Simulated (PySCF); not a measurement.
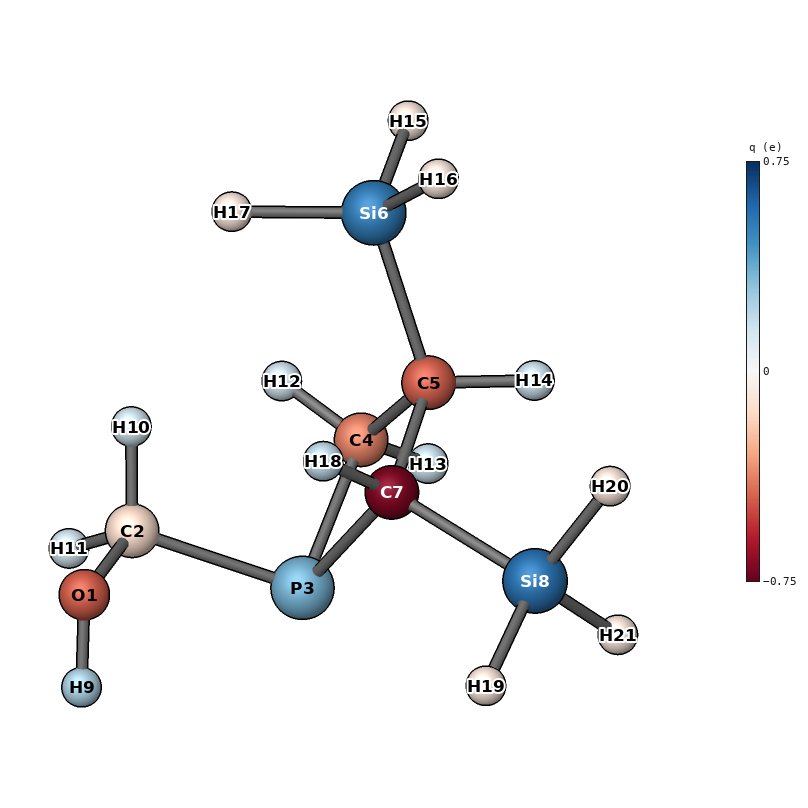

Atoms are coloured by their Mulliken charges. The geometry was computed by an optimisation with GFN2-xTB. No frequency run is at hand to confirm it as a minimum. Method: PBE0/pcSseg-1, gas phase (PySCF 2.14.0).

Which atom carries the highest charge (most positive or least negative)?

Si8 (0.55 e).

And the lowest?

C7 (−0.70 e).

List the Mulliken charges.

```tsv
atom	value (e)
O1	−0.45
C2	−0.12
P3	0.35
C4	−0.38
C5	−0.44
Si6	0.52
C7	−0.70
Si8	0.55
H9	0.23
H10	0.14
H11	0.13
H12	0.14
H13	0.16
H14	0.16
H15	−0.08
H16	−0.07
H17	−0.08
H18	0.19
H19	−0.08
H20	−0.08
H21	−0.08
```

Mulliken values depend strongly on the basis set and can even reverse the polarity of a bond. The geometry is semi-empirical. Around P, Si such bond lengths and angles can be off by a tenth of an ångström or more and by several degrees, and values that hang on the shape move with them.

The PBE0/pcSseg-1 NMR shielding run behind this (21 atoms in its input) took 1.9 min on one thread (processor not recorded).
